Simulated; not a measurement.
# Calculations on AlH5O

**1. Relaxation**

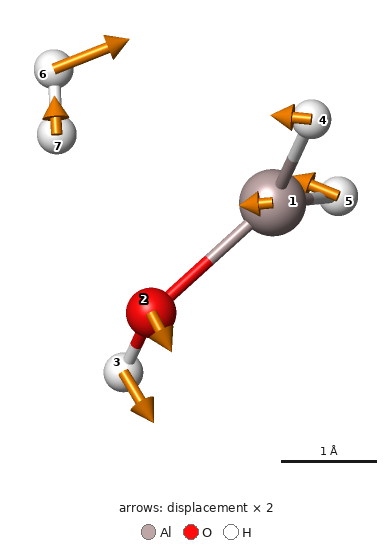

This is a relaxation of AlH₅O. The starting structure is drawn; orange arrows show the displacements, magnified 2 times. The two geometries are superimposed by the best rigid fit.

A ball-and-stick model, seen face on.

The run was meant to prepare an end point of a later path (reaction) calculation, from a guessed geometry; whether the relaxed structure still is that end point isn't judged here.

These are results of RKS PBE0/def2-SVP, not measurements. (no spin polarisation; force threshold 0.03 eV/Å; at most 50 steps)

**Atoms of which element are displaced furthest, and by how much?**

Hydrogen: up to 0.43 Å, against 0.24 Å for oxygen.

**What happened in the run?**

The energy falls by 0.115 eV in 8 accepted moves (9 points after the start). Largest force component: 1.4 eV/Å at the start, 0.014 eV/Å at the end. The line search rejected the trial step at point 8 of the run, counted from 0. H6 moves most after the best rigid fit: 0.43 Å. By element the largest moves are H 0.43 Å, O 0.24 Å, Al 0.18 Å. Some distances before and after: Al1–H7 2.409 → 2.336 Å, H6–H7 0.721 → 0.765 Å, Al1–O2 1.751 → 1.712 Å. Bond angles that change, for instance: Al1–O2–H3 122.7° → 125.3°.

Limits of the set-up: the start holds two separate molecules, 2.2 Å apart at their closest, whose relative position is a soft coordinate and is computed without a dispersion correction.

**2. Relaxation**

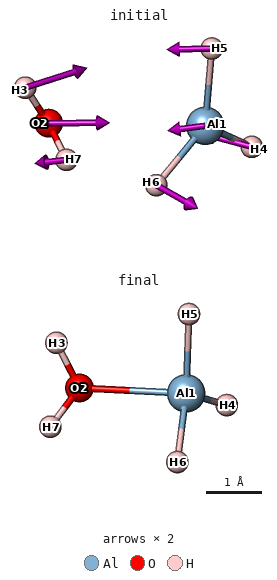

The structure of AlH5O before (top) and after (bottom) a relaxation, at one scale. The purple arrows give the displacements, 2 times their true length.

The picture is a ball-and-stick view, seen at a tilt.

The run was meant to prepare an end point of a later path (reaction) calculation, from a guessed geometry; whether the relaxed structure still is that end point isn't judged here.

These are results of an electronic-structure code, RKS PBE0/def2-SVP, not measurements.

The input:
```yaml
crystal:
  periodic: [false, false, false]
  atoms:
    - { symbol: Al, position_ang: [0.068738, 0.434563, -0.493619] }
    - { symbol: O, position_ang: [-0.037653, 0.069699, 2.443699] }
    - { symbol: H, position_ang: [-0.958477, -0.051276, 2.698794] }
    - { symbol: H, position_ang: [1.442218, -0.129328, -1.064059] }
    - { symbol: H, position_ang: [-1.328889, -0.209928, -0.879812] }
    - { symbol: H, position_ang: [0.071298, 1.747706, 0.37433] }
    - { symbol: H, position_ang: [-0.018736, 0.985863, 2.076567] }
basis:
  gaussian: { orbitals: def2-SVP }
hamiltonian:
  xc: pbe0
relax:
  f_tol: 0.03
  max_steps: 50
```

Command:
```bash
dft run input.yaml --threads 1 --pin off --max-ram 2048MiB --backend cpu --events-out ev --progress --plain --runs-dir out
```

Question: What changed between the two?

Answer: Over 7 geometry steps the energy falls by 0.747 eV. Largest force component: 0.84 eV/Å at the start, 0.005 eV/Å at the end. The atom that moves furthest after the best rigid fit is H3 (0.63 Å). Largest moves by element: H 0.63 Å, O 0.59 Å, Al 0.35 Å. Near-neighbour distances that change, for instance: Al1–O2 2.962 → 2.038 Å, Al1–H6 1.574 → 1.607 Å, O2–H7 0.987 → 0.966 Å, Al1–H5 1.587 → 1.607 Å. New bonds form, among them: Al1–O2 (2.96 → 2.04 Å). Among the angles between lasting bonds that change: H4–Al1–H5 122.0° → 118.3°, H3–O2–H7 103.5° → 107.1°. Cost: 9.5 s on 1 thread of Arm Neoverse V2, on a shared host, peak memory 0.1 GiB.

**3. Path**

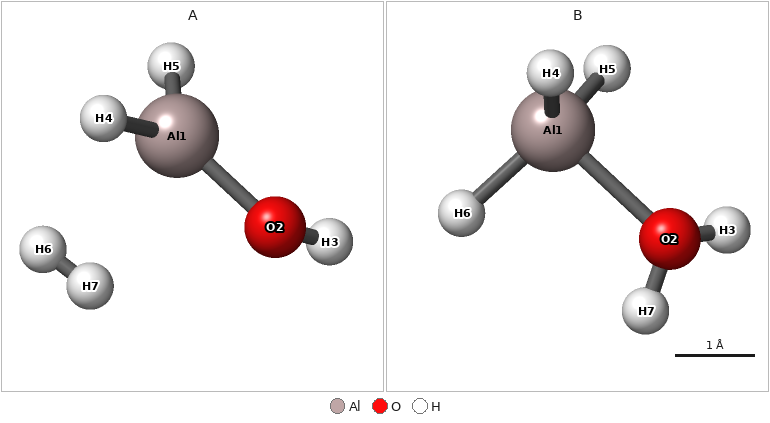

The two relaxed end points of a path for AlH5O, made up at the start of AlH3O and H2. A ball-and-stick model, seen at a tilt.

The calculation used RKS PBE0/def2-SVP.

Settings: 9 movable images; climbing image; force threshold 0.03 eV/Å; iteration limit 60.

Start:
```xyz
7

Al   -0.0492   -0.1183    0.2170
O    -0.0677   -0.5731    1.8673
H    -0.8559   -0.7153    2.3938
H     1.3746   -0.0842   -0.4688
H    -1.4142    0.0930   -0.5695
H     0.1322    2.2589    0.5008
H     0.1186    1.9864    1.2153
```

End:
```xyz
7

Al    0.0315    0.4778   -0.1454
O    -0.0357    0.1469    1.8641
H    -0.8315   -0.3202    2.1511
H     1.3656   -0.2742   -0.5954
H    -1.3804   -0.2193   -0.4657
H     0.0641    2.0811   -0.0432
H     0.0249    0.9551    2.3905
```

What barrier does the band find between them, and by what path?

Answer. Forward barrier 78.3 kJ/mol, backward barrier 62.6 kJ/mol, with image 5 at the top; the reaction energy is +15.7 kJ/mol. Breaking: H6–H7 (0.76 → 1.05 at the top → 2.68 Å). Forming: Al1–H6 (2.40 → 1.79 at the top → 1.61 Å), O2–H7 (2.65 → 1.25 at the top → 0.97 Å). The band converged in 10 iterations. The largest component of the band force went from 3.1 to 0.026 eV/Å. The climbing image converged on the top of the path. Its vibrational analysis gives one imaginary mode (1206i cm⁻¹), as a transition state must have.

Energies of the converged images:

```csv
image,path (Å),E (kJ/mol)
0,0.00,0.0
1,0.28,1.0
2,0.56,6.1
3,0.84,21.2
4,1.12,52.7
5,1.40,78.3
6,1.67,55.4
7,1.94,34.1
8,2.22,23.3
9,2.49,17.5
10,2.76,15.7
```

The geometry at the top of the path:

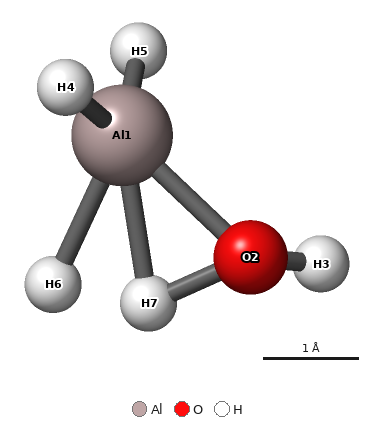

Limits of the set-up: the start holds two separate molecules, 2.3 Å apart at their closest, whose relative position is a soft coordinate and is computed without a dispersion correction.
